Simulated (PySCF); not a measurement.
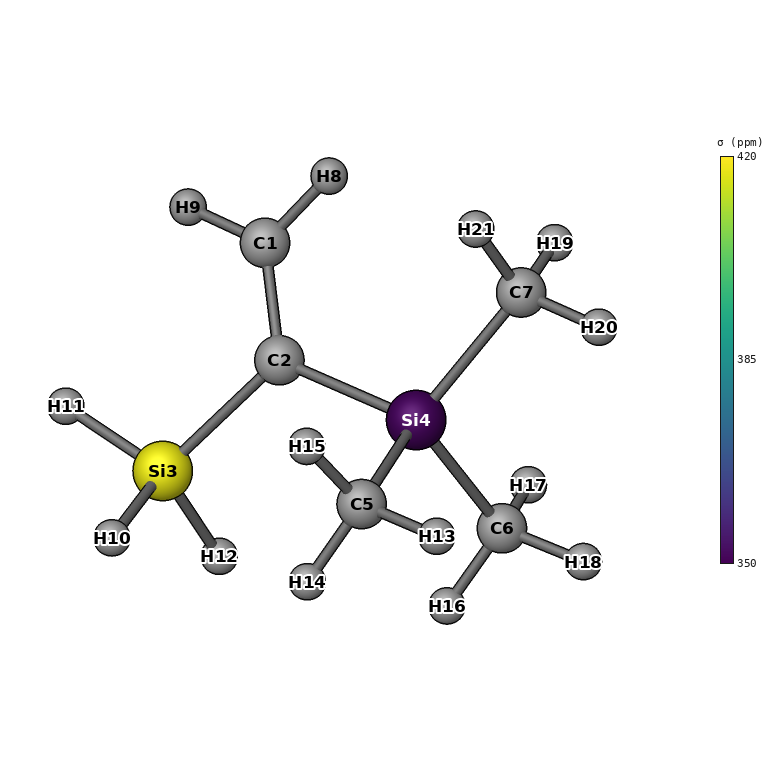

Atoms are coloured by their isotropic NMR shieldings (Si only, the others grey). The geometry was computed by an optimisation with GFN2-xTB. No frequency run is at hand to confirm it as a minimum. Method: GIAO PBE0/pcSseg-1 NMR shielding, non-relativistic, gas phase (PySCF 2.14.0).

Give the isotropic NMR shieldings of the Si atoms atom by atom.

| atom | σ (ppm) |
| --- | --- |
| Si3 | 417.4 |
| Si4 | 351.4 |

The geometry is semi-empirical. Around Si such bond lengths and angles can be off by a tenth of an ångström or more and by several degrees, and values that hang on the shape move with them.

Cost: the PBE0/pcSseg-1 NMR shielding run behind this (21 atoms in its input) needed 64 s of wall time on one thread of Arm Neoverse N1, with a peak memory of 0.93 GiB. The host was shared with other jobs, which can slow a run.
